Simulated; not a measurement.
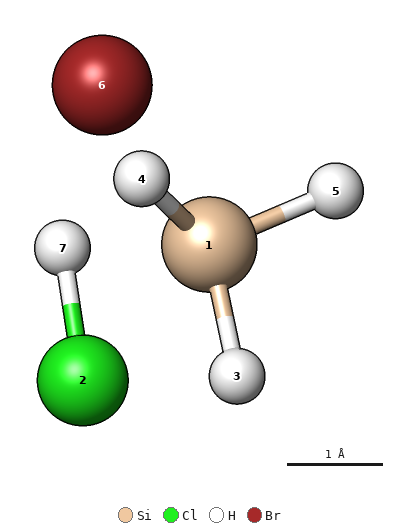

**Figure 1.** The structure as given in the input (ball-and-stick view, seen at a tilt; atoms are numbered from 1 in the order of the input).

Run report: SiH4BrCl, molecular dynamics (part 1 of 3)

- system: SiH4BrCl
- method: RKS PBE/def2-SVP

It belongs to a series of runs on one base structure; here: dynamics from the highest image of the converged band. Figures and captions count atoms from 1; the log counts them from 0 in places.

**Output**
```
Engine: dft, aarch64-unknown-linux-gnu
Functional definition: PBE
  parameter kappa = 0.804
  parameter beta = 0.06672455060314922
  exchange = pbe_x(kappa = kappa, mu = beta*pi^2/3)
  correlation = pbe_c(beta = beta)
968 factors; their error is unknown
mean field evaluation 1: about -90475.9746 eV, gradient 1.4e1 eV
mean field evaluation 2: about -90476.3920 eV, gradient 8.2e0 eV
mean field evaluation 4: about -90476.6529 eV, gradient 8.1e-1 eV
mean field evaluation 8: about -90476.5576 eV, gradient 4.8e-2 eV
mean field evaluation 16: about -90476.5576 eV, gradient 1.6e-5 eV
mean field -90476.55763814 eV, -3324.9521659884 hartree, gradient 1.6e-5 eV, S^2 0.000000; 0 other end points of the search recorded, 0 dependent functions left out
the calculation of the forces begins
reference -90476.55766848 eV, -3324.9521671031 hartree; 35, 35 occupied and 53, 53 virtual orbitals, 968 factors
md step     0: t =     0.00 fs  T =   100.0 K  F+E_penalty+E_count = -90476.55763814 eV  E_kin = 0.064630 eV  conserved = -90476.49300814 eV  (26 SCF iters)
these checks for a lower state are left out or cut short: starts, cluster_reference, orbital_swaps, neighbouring_geometries, increment
968 factors; their error is unknown
mean field -90476.55665418 eV, -3324.9521298282 hartree, gradient 7.5e-6 eV, S^2 0.000000; 0 other end points of the search recorded, 0 dependent functions left out
the calculation of the forces begins
reference -90476.55668454 eV, -3324.9521309441 hartree; 35, 35 occupied and 53, 53 virtual orbitals, 968 factors
md step     1: t =     0.50 fs  T =    98.5 K  F+E_penalty+E_count = -90476.55665418 eV  E_kin = 0.063657 eV  conserved = -90476.49299716 eV  (29 SCF iters)
[... from here on the SCF iterations and repeated set-up lines of each step are left out, up to the last step ...]
md step     2: t =     1.00 fs  T =    94.3 K  F+E_penalty+E_count = -90476.55389411 eV  E_kin = 0.060921 eV  conserved = -90476.49297335 eV  (29 SCF iters)
md step     3: t =     1.50 fs  T =    87.9 K  F+E_penalty+E_count = -90476.54972122 eV  E_kin = 0.056780 eV  conserved = -90476.49294120 eV  (29 SCF iters)
md step     4: t =     2.00 fs  T =    80.0 K  F+E_penalty+E_count = -90476.54463365 eV  E_kin = 0.051728 eV  conserved = -90476.49290546 eV  (29 SCF iters)
md step     5: t =     2.50 fs  T =    71.7 K  F+E_penalty+E_count = -90476.53919003 eV  E_kin = 0.046319 eV  conserved = -90476.49287090 eV  (29 SCF iters)
md step     6: t =     3.00 fs  T =    63.6 K  F+E_penalty+E_count = -90476.53393360 eV  E_kin = 0.041092 eV  conserved = -90476.49284137 eV  (29 SCF iters)
md step     7: t =     3.50 fs  T =    56.5 K  F+E_penalty+E_count = -90476.52932687 eV  E_kin = 0.036506 eV  conserved = -90476.49282055 eV  (29 SCF iters)
md step     8: t =     4.00 fs  T =    50.9 K  F+E_penalty+E_count = -90476.52569963 eV  E_kin = 0.032890 eV  conserved = -90476.49280995 eV  (22 SCF iters)
md step     9: t =     4.50 fs  T =    47.1 K  F+E_penalty+E_count = -90476.52322070 eV  E_kin = 0.030411 eV  conserved = -90476.49280998 eV  (21 SCF iters)
md step    10: t =     5.00 fs  T =    45.0 K  F+E_penalty+E_count = -90476.52189065 eV  E_kin = 0.029071 eV  conserved = -90476.49281958 eV  (21 SCF iters)
md step    11: t =     5.50 fs  T =    44.4 K  F+E_penalty+E_count = -90476.52155684 eV  E_kin = 0.028720 eV  conserved = -90476.49283691 eV  (21 SCF iters)
md step    12: t =     6.00 fs  T =    45.0 K  F+E_penalty+E_count = -90476.52194611 eV  E_kin = 0.029087 eV  conserved = -90476.49285918 eV  (21 SCF iters)
md step    13: t =     6.50 fs  T =    46.2 K  F+E_penalty+E_count = -90476.52271105 eV  E_kin = 0.029829 eV  conserved = -90476.49288242 eV  (21 SCF iters)
md step    14: t =     7.00 fs  T =    47.3 K  F+E_penalty+E_count = -90476.52348695 eV  E_kin = 0.030584 eV  conserved = -90476.49290327 eV  (21 SCF iters)
md step    15: t =     7.50 fs  T =    48.0 K  F+E_penalty+E_count = -90476.52394873 eV  E_kin = 0.031030 eV  conserved = -90476.49291835 eV  (29 SCF iters)
md step    16: t =     8.00 fs  T =    47.9 K  F+E_penalty+E_count = -90476.52386526 eV  E_kin = 0.030940 eV  conserved = -90476.49292488 eV  (29 SCF iters)
md step    17: t =     8.50 fs  T =    46.8 K  F+E_penalty+E_count = -90476.52314272 eV  E_kin = 0.030222 eV  conserved = -90476.49292122 eV  (29 SCF iters)
md step    18: t =     9.00 fs  T =    44.8 K  F+E_penalty+E_count = -90476.52184992 eV  E_kin = 0.028943 eV  conserved = -90476.49290726 eV  (29 SCF iters)
md step    19: t =     9.50 fs  T =    42.3 K  F+E_penalty+E_count = -90476.52021832 eV  E_kin = 0.027333 eV  conserved = -90476.49288496 eV  (26 SCF iters)
md step    20: t =    10.00 fs  T =    39.8 K  F+E_penalty+E_count = -90476.51861197 eV  E_kin = 0.025754 eV  conserved = -90476.49285830 eV  (29 SCF iters)
md step    21: t =    10.50 fs  T =    38.1 K  F+E_penalty+E_count = -90476.51746655 eV  E_kin = 0.024635 eV  conserved = -90476.49283144 eV  (29 SCF iters)
md step    22: t =    11.00 fs  T =    37.8 K  F+E_penalty+E_count = -90476.51720997 eV  E_kin = 0.024399 eV  conserved = -90476.49281075 eV  (22 SCF iters)
md step    23: t =    11.50 fs  T =    39.3 K  F+E_penalty+E_count = -90476.51816999 eV  E_kin = 0.025369 eV  conserved = -90476.49280125 eV  (21 SCF iters)
md step    24: t =    12.00 fs  T =    42.8 K  F+E_penalty+E_count = -90476.52049634 eV  E_kin = 0.027690 eV  conserved = -90476.49280598 eV  (29 SCF iters)
md step    25: t =    12.50 fs  T =    48.4 K  F+E_penalty+E_count = -90476.52411397 eV  E_kin = 0.031289 eV  conserved = -90476.49282506 eV  (29 SCF iters)
md step    26: t =    13.00 fs  T =    55.5 K  F+E_penalty+E_count = -90476.52872087 eV  E_kin = 0.035866 eV  conserved = -90476.49285495 eV  (29 SCF iters)
md step    27: t =    13.50 fs  T =    63.4 K  F+E_penalty+E_count = -90476.53383655 eV  E_kin = 0.040945 eV  conserved = -90476.49289144 eV  (29 SCF iters)
md step    28: t =    14.00 fs  T =    71.1 K  F+E_penalty+E_count = -90476.53888253 eV  E_kin = 0.045955 eV  conserved = -90476.49292737 eV  (29 SCF iters)
md step    29: t =    14.50 fs  T =    77.9 K  F+E_penalty+E_count = -90476.54328656 eV  E_kin = 0.050331 eV  conserved = -90476.49295589 eV  (29 SCF iters)
md step    30: t =    15.00 fs  T =    82.9 K  F+E_penalty+E_count = -90476.54658305 eV  E_kin = 0.053610 eV  conserved = -90476.49297345 eV  (29 SCF iters)
md step    31: t =    15.50 fs  T =    85.9 K  F+E_penalty+E_count = -90476.54848465 eV  E_kin = 0.055508 eV  conserved = -90476.49297698 eV  (29 SCF iters)
md step    32: t =    16.00 fs  T =    86.6 K  F+E_penalty+E_count = -90476.54892474 eV  E_kin = 0.055958 eV  conserved = -90476.49296714 eV  (29 SCF iters)
md step    33: t =    16.50 fs  T =    85.3 K  F+E_penalty+E_count = -90476.54805514 eV  E_kin = 0.055110 eV  conserved = -90476.49294508 eV  (29 SCF iters)
md step    34: t =    17.00 fs  T =    82.5 K  F+E_penalty+E_count = -90476.54621507 eV  E_kin = 0.053300 eV  conserved = -90476.49291523 eV  (29 SCF iters)
md step    35: t =    17.50 fs  T =    78.9 K  F+E_penalty+E_count = -90476.54386898 eV  E_kin = 0.050987 eV  conserved = -90476.49288223 eV  (29 SCF iters)
md step    36: t =    18.00 fs  T =    75.3 K  F+E_penalty+E_count = -90476.54153360 eV  E_kin = 0.048683 eV  conserved = -90476.49285095 eV  (29 SCF iters)
md step    37: t =    18.50 fs  T =    72.5 K  F+E_penalty+E_count = -90476.53970178 eV  E_kin = 0.046877 eV  conserved = -90476.49282513 eV  (29 SCF iters)
md step    38: t =    19.00 fs  T =    71.1 K  F+E_penalty+E_count = -90476.53877737 eV  E_kin = 0.045969 eV  conserved = -90476.49280851 eV  (25 SCF iters)
md step    39: t =    19.50 fs  T =    71.5 K  F+E_penalty+E_count = -90476.53902388 eV  E_kin = 0.046221 eV  conserved = -90476.49280313 eV  (29 SCF iters)
md step    40: t =    20.00 fs  T =    73.8 K  F+E_penalty+E_count = -90476.54053537 eV  E_kin = 0.047727 eV  conserved = -90476.49280806 eV  (29 SCF iters)
md step    41: t =    20.50 fs  T =    78.0 K  F+E_penalty+E_count = -90476.54323530 eV  E_kin = 0.050413 eV  conserved = -90476.49282261 eV  (29 SCF iters)
md step    42: t =    21.00 fs  T =    83.6 K  F+E_penalty+E_count = -90476.54689332 eV  E_kin = 0.054048 eV  conserved = -90476.49284490 eV  (29 SCF iters)
md step    43: t =    21.50 fs  T =    90.2 K  F+E_penalty+E_count = -90476.55116169 eV  E_kin = 0.058291 eV  conserved = -90476.49287097 eV  (27 SCF iters)
md step    44: t =    22.00 fs  T =    97.1 K  F+E_penalty+E_count = -90476.55562937 eV  E_kin = 0.062732 eV  conserved = -90476.49289737 eV  (27 SCF iters)
md step    45: t =    22.50 fs  T =   103.6 K  F+E_penalty+E_count = -90476.55988114 eV  E_kin = 0.066961 eV  conserved = -90476.49292005 eV  (27 SCF iters)
md step    46: t =    23.00 fs  T =   109.3 K  F+E_penalty+E_count = -90476.56356130 eV  E_kin = 0.070626 eV  conserved = -90476.49293550 eV  (27 SCF iters)
md step    47: t =    23.50 fs  T =   113.7 K  F+E_penalty+E_count = -90476.56643118 eV  E_kin = 0.073491 eV  conserved = -90476.49293996 eV  (27 SCF iters)
md step    48: t =    24.00 fs  T =   116.8 K  F+E_penalty+E_count = -90476.56841927 eV  E_kin = 0.075486 eV  conserved = -90476.49293295 eV  (28 SCF iters)
md step    49: t =    24.50 fs  T =   118.7 K  F+E_penalty+E_count = -90476.56964480 eV  E_kin = 0.076730 eV  conserved = -90476.49291440 eV  (27 SCF iters)
md step    50: t =    25.00 fs  T =   120.0 K  F+E_penalty+E_count = -90476.57041654 eV  E_kin = 0.077532 eV  conserved = -90476.49288502 eV  (27 SCF iters)
md step    51: t =    25.50 fs  T =   121.2 K  F+E_penalty+E_count = -90476.57120159 eV  E_kin = 0.078351 eV  conserved = -90476.49285013 eV  (27 SCF iters)
md step    52: t =    26.00 fs  T =   123.4 K  F+E_penalty+E_count = -90476.57255244 eV  E_kin = 0.079737 eV  conserved = -90476.49281559 eV  (27 SCF iters)
md step    53: t =    26.50 fs  T =   127.2 K  F+E_penalty+E_count = -90476.57501282 eV  E_kin = 0.082225 eV  conserved = -90476.49278832 eV  (27 SCF iters)
md step    54: t =    27.00 fs  T =   133.4 K  F+E_penalty+E_count = -90476.57901163 eV  E_kin = 0.086238 eV  conserved = -90476.49277408 eV  (27 SCF iters)
md step    55: t =    27.50 fs  T =   142.3 K  F+E_penalty+E_count = -90476.58477158 eV  E_kin = 0.091995 eV  conserved = -90476.49277675 eV  (27 SCF iters)
md step    56: t =    28.00 fs  T =   153.9 K  F+E_penalty+E_count = -90476.59225296 eV  E_kin = 0.099456 eV  conserved = -90476.49279662 eV  (27 SCF iters)
md step    57: t =    28.50 fs  T =   167.6 K  F+E_penalty+E_count = -90476.60114958 eV  E_kin = 0.108320 eV  conserved = -90476.49282960 eV  (24 SCF iters)
md step    58: t =    29.00 fs  T =   182.7 K  F+E_penalty+E_count = -90476.61094355 eV  E_kin = 0.118072 eV  conserved = -90476.49287120 eV  (27 SCF iters)
md step    59: t =    29.50 fs  T =   198.2 K  F+E_penalty+E_count = -90476.62099508 eV  E_kin = 0.128082 eV  conserved = -90476.49291316 eV  (27 SCF iters)
md step    60: t =    30.00 fs  T =   213.1 K  F+E_penalty+E_count = -90476.63066114 eV  E_kin = 0.137712 eV  conserved = -90476.49294876 eV  (27 SCF iters)
md step    61: t =    30.50 fs  T =   226.6 K  F+E_penalty+E_count = -90476.63940385 eV  E_kin = 0.146432 eV  conserved = -90476.49297223 eV  (27 SCF iters)
md step    62: t =    31.00 fs  T =   238.1 K  F+E_penalty+E_count = -90476.64687660 eV  E_kin = 0.153895 eV  conserved = -90476.49298126 eV  (27 SCF iters)
md step    63: t =    31.50 fs  T =   247.6 K  F+E_penalty+E_count = -90476.65296857 eV  E_kin = 0.159993 eV  conserved = -90476.49297574 eV  (27 SCF iters)
md step    64: t =    32.00 fs  T =   255.1 K  F+E_penalty+E_count = -90476.65780888 eV  E_kin = 0.164852 eV  conserved = -90476.49295654 eV  (27 SCF iters)
md step    65: t =    32.50 fs  T =   261.2 K  F+E_penalty+E_count = -90476.66173917 eV  E_kin = 0.168812 eV  conserved = -90476.49292744 eV  (27 SCF iters)
md step    66: t =    33.00 fs  T =   266.7 K  F+E_penalty+E_count = -90476.66525647 eV  E_kin = 0.172364 eV  conserved = -90476.49289289 eV  (27 SCF iters)
md step    67: t =    33.50 fs  T =   272.5 K  F+E_penalty+E_count = -90476.66894334 eV  E_kin = 0.176086 eV  conserved = -90476.49285726 eV  (27 SCF iters)
md step    68: t =    34.00 fs  T =   279.4 K  F+E_penalty+E_count = -90476.67339426 eV  E_kin = 0.180569 eV  conserved = -90476.49282539 eV  (27 SCF iters)
md step    69: t =    34.50 fs  T =   288.3 K  F+E_penalty+E_count = -90476.67914242 eV  E_kin = 0.186342 eV  conserved = -90476.49280073 eV  (27 SCF iters)
md step    70: t =    35.00 fs  T =   299.9 K  F+E_penalty+E_count = -90476.68659763 eV  E_kin = 0.193811 eV  conserved = -90476.49278666 eV  (27 SCF iters)
md step    71: t =    35.50 fs  T =   314.4 K  F+E_penalty+E_count = -90476.69599422 eV  E_kin = 0.203209 eV  conserved = -90476.49278529 eV  (27 SCF iters)
md step    72: t =    36.00 fs  T =   332.0 K  F+E_penalty+E_count = -90476.70735696 eV  E_kin = 0.214560 eV  conserved = -90476.49279745 eV  (27 SCF iters)
md step    73: t =    36.50 fs  T =   352.3 K  F+E_penalty+E_count = -90476.72048874 eV  E_kin = 0.227666 eV  conserved = -90476.49282263 eV  (27 SCF iters)
md step    74: t =    37.00 fs  T =   374.6 K  F+E_penalty+E_count = -90476.73498378 eV  E_kin = 0.242126 eV  conserved = -90476.49285804 eV  (27 SCF iters)
md step    75: t =    37.50 fs  T =   398.2 K  F+E_penalty+E_count = -90476.75027176 eV  E_kin = 0.257372 eV  conserved = -90476.49289984 eV  (25 SCF iters)
md step    76: t =    38.00 fs  T =   422.0 K  F+E_penalty+E_count = -90476.76568656 eV  E_kin = 0.272745 eV  conserved = -90476.49294168 eV  (27 SCF iters)
md step    77: t =    38.50 fs  T =   445.0 K  F+E_penalty+E_count = -90476.78055951 eV  E_kin = 0.287582 eV  conserved = -90476.49297763 eV  (27 SCF iters)
md step    78: t =    39.00 fs  T =   466.2 K  F+E_penalty+E_count = -90476.79431755 eV  E_kin = 0.301316 eV  conserved = -90476.49300178 eV  (27 SCF iters)
md step    79: t =    39.50 fs  T =   485.2 K  F+E_penalty+E_count = -90476.80657634 eV  E_kin = 0.313566 eV  conserved = -90476.49301034 eV  (27 SCF iters)
md step    80: t =    40.00 fs  T =   501.6 K  F+E_penalty+E_count = -90476.81720553 eV  E_kin = 0.324206 eV  conserved = -90476.49299953 eV  (27 SCF iters)
md step    81: t =    40.50 fs  T =   515.8 K  F+E_penalty+E_count = -90476.82636529 eV  E_kin = 0.333393 eV  conserved = -90476.49297208 eV  (27 SCF iters)
md step    82: t =    41.00 fs  T =   528.5 K  F+E_penalty+E_count = -90476.83448492 eV  E_kin = 0.341554 eV  conserved = -90476.49293136 eV  (27 SCF iters)
md step    83: t =    41.50 fs  T =   540.5 K  F+E_penalty+E_count = -90476.84220330 eV  E_kin = 0.349320 eV  conserved = -90476.49288378 eV  (27 SCF iters)
md step    84: t =    42.00 fs  T =   553.0 K  F+E_penalty+E_count = -90476.85026780 eV  E_kin = 0.357431 eV  conserved = -90476.49283710 eV  (27 SCF iters)
md step    85: t =    42.50 fs  T =   567.2 K  F+E_penalty+E_count = -90476.85941251 eV  E_kin = 0.366613 eV  conserved = -90476.49279909 eV  (27 SCF iters)
md step    86: t =    43.00 fs  T =   584.0 K  F+E_penalty+E_count = -90476.87023775 eV  E_kin = 0.377462 eV  conserved = -90476.49277579 eV  (27 SCF iters)
md step    87: t =    43.50 fs  T =   604.0 K  F+E_penalty+E_count = -90476.88311490 eV  E_kin = 0.390344 eV  conserved = -90476.49277053 eV  (27 SCF iters)
md step    88: t =    44.00 fs  T =   627.2 K  F+E_penalty+E_count = -90476.89813338 eV  E_kin = 0.405351 eV  conserved = -90476.49278279 eV  (27 SCF iters)
md step    89: t =    44.50 fs  T =   653.4 K  F+E_penalty+E_count = -90476.91510111 eV  E_kin = 0.422290 eV  conserved = -90476.49281091 eV  (27 SCF iters)
md step    90: t =    45.00 fs  T =   681.9 K  F+E_penalty+E_count = -90476.93358494 eV  E_kin = 0.440735 eV  conserved = -90476.49284948 eV  (27 SCF iters)
md step    91: t =    45.50 fs  T =   711.9 K  F+E_penalty+E_count = -90476.95298913 eV  E_kin = 0.460096 eV  conserved = -90476.49289271 eV  (27 SCF iters)
md step    92: t =    46.00 fs  T =   742.2 K  F+E_penalty+E_count = -90476.97264590 eV  E_kin = 0.479711 eV  conserved = -90476.49293507 eV  (27 SCF iters)
md step    93: t =    46.50 fs  T =   772.0 K  F+E_penalty+E_count = -90476.99190586 eV  E_kin = 0.498934 eV  conserved = -90476.49297150 eV  (27 SCF iters)
md step    94: t =    47.00 fs  T =   800.3 K  F+E_penalty+E_count = -90477.01022000 eV  E_kin = 0.517222 eV  conserved = -90476.49299830 eV  (25 SCF iters)
md step    95: t =    47.50 fs  T =   826.5 K  F+E_penalty+E_count = -90477.02720702 eV  E_kin = 0.534196 eV  conserved = -90476.49301115 eV  (27 SCF iters)
md step    96: t =    48.00 fs  T =   850.5 K  F+E_penalty+E_count = -90477.04271220 eV  E_kin = 0.549705 eV  conserved = -90476.49300743 eV  (27 SCF iters)
md step    97: t =    48.50 fs  T =   872.4 K  F+E_penalty+E_count = -90477.05684796 eV  E_kin = 0.563862 eV  conserved = -90476.49298617 eV  (27 SCF iters)
md step    98: t =    49.00 fs  T =   892.9 K  F+E_penalty+E_count = -90477.07000879 eV  E_kin = 0.577060 eV  conserved = -90476.49294831 eV  (27 SCF iters)
md step    99: t =    49.50 fs  T =   912.8 K  F+E_penalty+E_count = -90477.08284531 eV  E_kin = 0.589946 eV  conserved = -90476.49289883 eV  (27 SCF iters)
md step   100: t =    50.00 fs  T =   933.5 K  F+E_penalty+E_count = -90477.09617755 eV  E_kin = 0.603330 eV  conserved = -90476.49284777 eV  (27 SCF iters)
md step   101: t =    50.50 fs  T =   956.3 K  F+E_penalty+E_count = -90477.11084061 eV  E_kin = 0.618033 eV  conserved = -90476.49280758 eV  (27 SCF iters)
md step   102: t =    51.00 fs  T =   982.0 K  F+E_penalty+E_count = -90477.12748678 eV  E_kin = 0.634696 eV  conserved = -90476.49279104 eV  (27 SCF iters)
md step   103: t =    51.50 fs  T =  1011.3 K  F+E_penalty+E_count = -90477.14638871 eV  E_kin = 0.653582 eV  conserved = -90476.49280677 eV  (27 SCF iters)
md step   104: t =    52.00 fs  T =  1043.6 K  F+E_penalty+E_count = -90477.16730977 eV  E_kin = 0.674454 eV  conserved = -90476.49285561 eV  (27 SCF iters)
md step   105: t =    52.50 fs  T =  1077.8 K  F+E_penalty+E_count = -90477.18949527 eV  E_kin = 0.696566 eV  conserved = -90476.49292964 eV  (27 SCF iters)
md step   106: t =    53.00 fs  T =  1112.2 K  F+E_penalty+E_count = -90477.21179918 eV  E_kin = 0.718786 eV  conserved = -90476.49301348 eV  (27 SCF iters)
md step   107: t =    53.50 fs  T =  1144.7 K  F+E_penalty+E_count = -90477.23291759 eV  E_kin = 0.739827 eV  conserved = -90476.49309018 eV  (27 SCF iters)
md step   108: t =    54.00 fs  T =  1173.6 K  F+E_penalty+E_count = -90477.25165661 eV  E_kin = 0.758512 eV  conserved = -90476.49314490 eV  (27 SCF iters)
md step   109: t =    54.50 fs  T =  1197.6 K  F+E_penalty+E_count = -90477.26716577 eV  E_kin = 0.773997 eV  conserved = -90476.49316833 eV  (27 SCF iters)
md step   110: t =    55.00 fs  T =  1216.0 K  F+E_penalty+E_count = -90477.27908303 eV  E_kin = 0.785925 eV  conserved = -90476.49315824 eV  (27 SCF iters)
md step   111: t =    55.50 fs  T =  1229.2 K  F+E_penalty+E_count = -90477.28757225 eV  E_kin = 0.794452 eV  conserved = -90476.49312059 eV  (27 SCF iters)
md step   112: t =    56.00 fs  T =  1238.1 K  F+E_penalty+E_count = -90477.29325265 eV  E_kin = 0.800190 eV  conserved = -90476.49306251 eV  (27 SCF iters)
md step   113: t =    56.50 fs  T =  1244.1 K  F+E_penalty+E_count = -90477.29706310 eV  E_kin = 0.804067 eV  conserved = -90476.49299639 eV  (24 SCF iters)
```

The PBE/def2-SVP dynamics run behind this (7 atoms in its input) needed 3.9 min of wall time on 2 threads of Arm Neoverse V2, with a peak memory of 0.15 GiB. Command: `dft run input.yaml --threads 2 --pin off --max-ram 3072MiB --backend cpu --events-out ev --progress --plain --runs-dir out`. The host was shared, and the program was a development build.
